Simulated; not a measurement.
BF3 and related structures: several calculations on one system

**1. Relaxation**

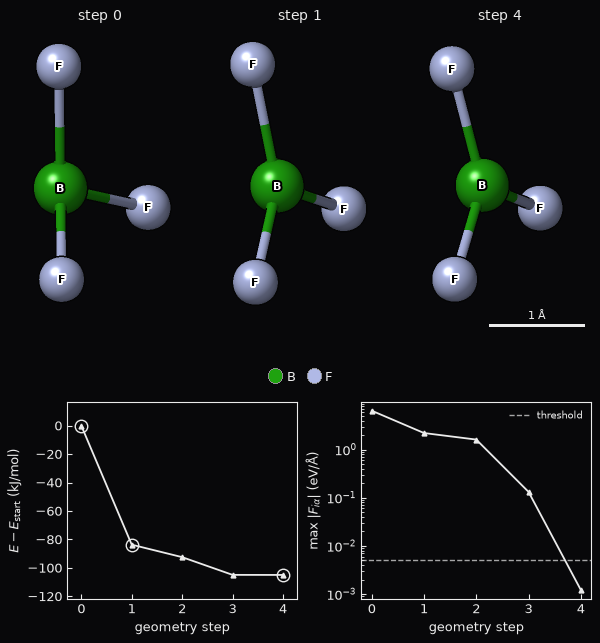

Frames of a relaxation of BF3, marked on the history of the run. Style: ball-and-stick. Shown from a free direction.



Level of theory: RKS PBE0-D4/def2-TZVP. Settings: force threshold 0.005 eV/Å; at most 200 steps.

Question: What happens along the run?

Answer: The largest move after the best rigid fit is that of the B atom, 0.26 Å. By element the largest moves are B 0.26 Å, F 0.09 Å. Near-neighbour distances that change, for instance: B–F 1.371 → 1.311 Å. Bond angles that change, for instance: F–B–F 113.9° → 120.0°. The energy falls by 105.0 kJ/mol in 4 geometry steps. The largest force component goes from 6.4 to 0.0012 eV/Å. Cost: 2.1 s on 8 threads of Arm Neoverse V2 (shared host). From step 0 to 1: the B atom moves most (0.20 Å), energy −83.7 kJ/mol. From step 1 to 4: the B atom moves most (0.06 Å), energy −21.3 kJ/mol.

```
step  E − E(0), kJ/mol  largest force component, eV/Å
   0              0.00                         6.3918
   1            -83.68                         2.1991
   2            -92.46                         1.6085
   3           -104.92                         0.1323
   4           -104.97                         0.0012
```

**2. Relaxation**

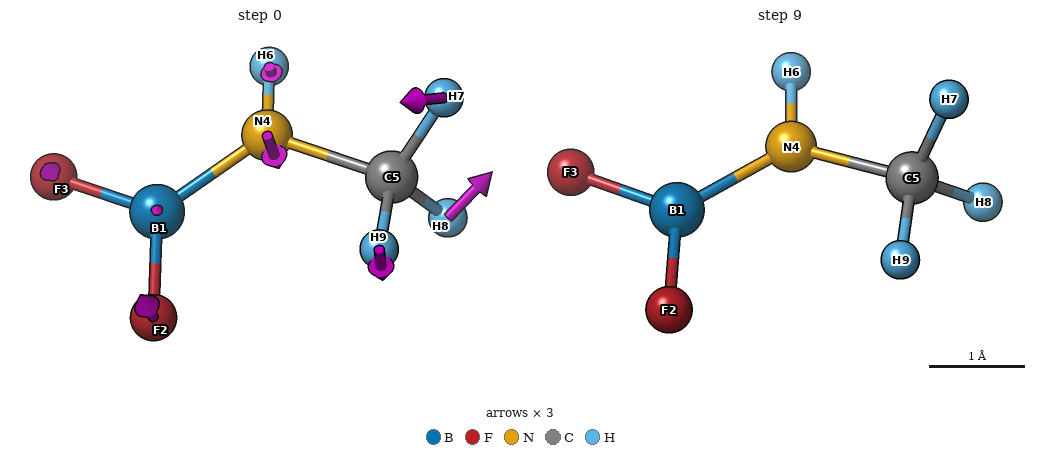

The structure of CH4BF2N before (left) and after (right) a relaxation, at one scale. The purple arrows give the displacements, 3 times their true length.

A ball-and-stick model, seen at a tilt.

It is one of the separated products of a reaction.

Method: RKS PBE0-D4/def2-TZVP. Settings: force threshold 0.005 eV/Å; at most 200 steps.

Summarise the run.

Answer. After 7 accepted moves (9 points after the start) the energy has fallen by 0.052 eV. The largest force component goes from 0.88 to 0.00047 eV/Å. The line search rejected the trial steps at points 2, 8 of the run, counted from 0. The largest move after the best rigid fit is that of H8, 0.23 Å. By element the largest moves are H 0.23 Å, N 0.20 Å, F 0.16 Å, B 0.03 Å, C 0.02 Å. Near-neighbour distances that change, for instance: B1–N4 1.411 → 1.390 Å, N4–C5 1.457 → 1.444 Å, B1–F2 1.323 → 1.332 Å. Bond angles that change, for instance: B1–N4–C5 124.0° → 126.1°.

**3. Reaction**

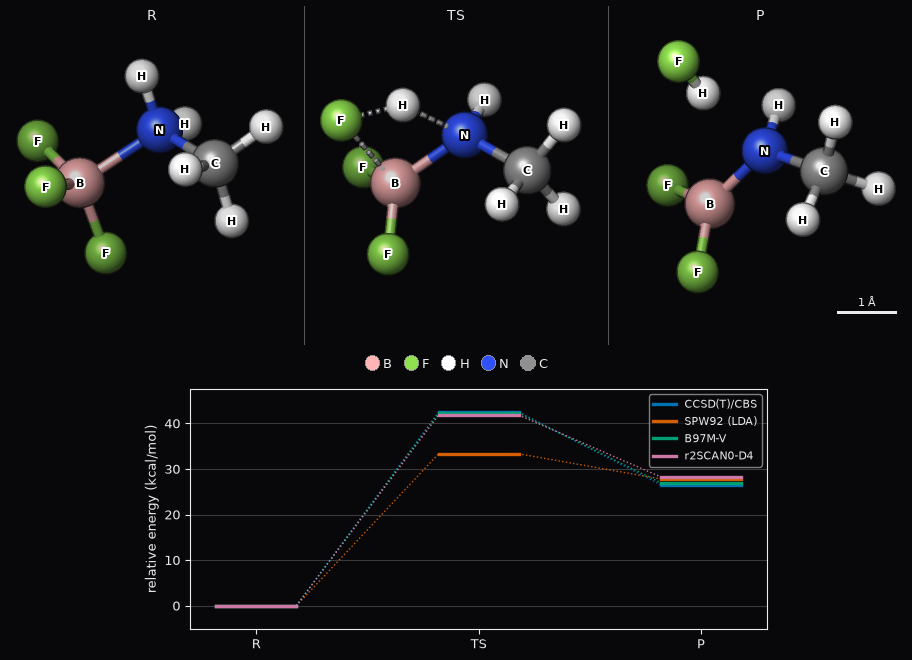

A reaction step of CH5BF3N, with its energy diagram. Style: ball-and-stick. Shown at a tilt. Dashed sticks mark bonds that form or break.

Stationary points at PBE0-D4/def2-TZVP, single-point energies with CCSD(T)/CBS, SPW92 (LDA), B97M-V, r2SCAN0-D4 (def2-TZVPP where no basis is named). The energies are electronic, without zero-point or thermal terms, and both ends are the minima reached downhill from the saddle, with any fragments still in contact. CCSD(T)/CBS stands for a frozen-core estimate: MP2 correlation extrapolated from def2-TZVPP and def2-QZVPP, CCSD(T) minus MP2 from the smaller set.

**What happens, and what does it cost?**

Counted by bonded pieces, R holds CH₅BF₃N and P holds CH₄BF₂N + HF. From R over the saddle to P, a bond forms: F–H (2.62 → 1.09 → 0.94 Å). Bonds break: B–F (1.37 → 1.84 → 3.37 Å), H–N (1.02 → 1.37 → 1.82 Å). The saddle has one imaginary mode, 813i cm⁻¹. With CCSD(T)/CBS the barrier is 42.5 kcal/mol from R and 16.0 kcal/mol from P, and P lies 26.5 kcal/mol above R.

```tsv
level	barrier from R (kcal/mol)	barrier from P (kcal/mol)	P less R (kcal/mol)
CCSD(T)/CBS	42.5	16.0	26.5
SPW92 (LDA)	33.4	5.5	27.8
B97M-V	42.3	15.3	27.0
r2SCAN0-D4	41.9	13.6	28.3
```

Against CCSD(T)/CBS, B97M-V comes closest on the barrier from R (−0.2 kcal/mol) and SPW92 (LDA) misses most (−9.2 kcal/mol).
